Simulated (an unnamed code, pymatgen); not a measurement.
# Powder pattern of RbGeF3

Space group Pm-3m (no. 221), a = 4.4256 Å.

| site | atom | x | y | z |
| --- | --- | --- | --- | --- |
| 1a | Rb | 0 | 0 | 0 |
| 1b | Ge | 1/2 | 1/2 | 1/2 |
| 3c | F | 1/2 | 1/2 | 0 |

The structure is made up (other elements in a known structure type) and was relaxed with DFT (r2SCAN) in that symmetry; it need not be stable.

Give the powder pattern for X-rays of λ = 0.1173 Å, 2θ from 1° to 9° (lines of intensity 1 or more; no thermal factor).

```csv
2θ (°),d (Å),I,hkl
2.148,3.1294,100.0,110
2.631,2.5551,9.9,111
3.038,2.2128,49.1,200
3.720,1.8068,48.5,211
4.296,1.5647,34.9,220
4.804,1.3995,23.9,310
5.038,1.3344,3.2,311
5.262,1.2776,12.1,222
5.684,1.1828,28.9,321
6.077,1.1064,5.5,400
6.446,1.0431,14.5,"411, 330"
6.623,1.0153,1.1,331
6.795,0.9896,14.7,420
7.128,0.9435,6.8,332
7.445,0.9034,10.4,422
7.749,0.8679,15.1,"431, 510"
8.325,0.8080,7.7,521
8.599,0.7823,3.0,440
8.864,0.7590,6.1,"530, 433"
```

The strongest lines are 110 at 2.15°, 200 at 3.04° and 211 at 3.72°. Calculated with pymatgen: kinematic powder X-ray diffraction, neutral independent atoms without anomalous dispersion, Lorentz-polarisation factor of an unpolarised beam without monochromator.

Intensity goes as |F|² × multiplicity × Lorentz-polarisation factor, with F = Σ f exp(−B s²) × Σ exp 2πi(hx + ky + lz) over the elements, s = sin θ/λ (f in electrons):

| hkl | s (Å⁻¹) | Rb: f·T × phase sum | Ge: f·T × phase sum | F: f·T × phase sum | abs F | m | LP | I |
| --- | --- | --- | --- | --- | --- | --- | --- | --- |
| 110 | 0.160 | 31.24 × (1.00) | 27.12 × (1.00) | 7.39 × (-1.00) | 51.0 | 12 | 5689.7 | 100.0 |
| 420 | 0.505 | 19.09 × (1.00) | 16.16 × (1.00) | 2.83 × (3.00) | 43.8 | 24 | 566.5 | 14.7 |
| 311 | 0.375 | 22.83 × (1.00) | 19.81 × (-1.00) | 4.04 × (3.00) | 15.1 | 24 | 1032.4 | 3.2 |

For 110, |F| is 63 % of what all atoms in phase would give; for 311 it is 28 %.

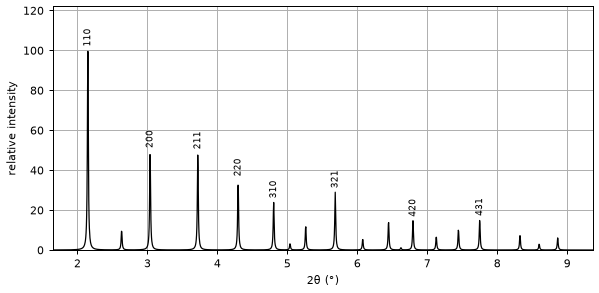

The lines, drawn with a common width; the strongest carry their indices.

Measured cost of the runs behind these results (RbGeF3), all on 4 threads of Intel Xeon Platinum 8375C at 2.90GHz (Ice Lake), shared host:

| program | run | level | atoms | k-mesh | cutoff | wall time |
| --- | --- | --- | --- | --- | --- | --- |
| pymatgen | X-ray powder pattern | – | – | – | – | 1.9 s |
| unnamed code | cell relaxation | r2SCAN | 5 | 6×6×6 | 500 eV | 9.5 s |

[Logs are printed without paths, hosts, clocks, repeated set-up lines and the standing remarks that a program may print on its own settings, such as how far it seeks lower states.]

[A formula made up here can match a known compound.]
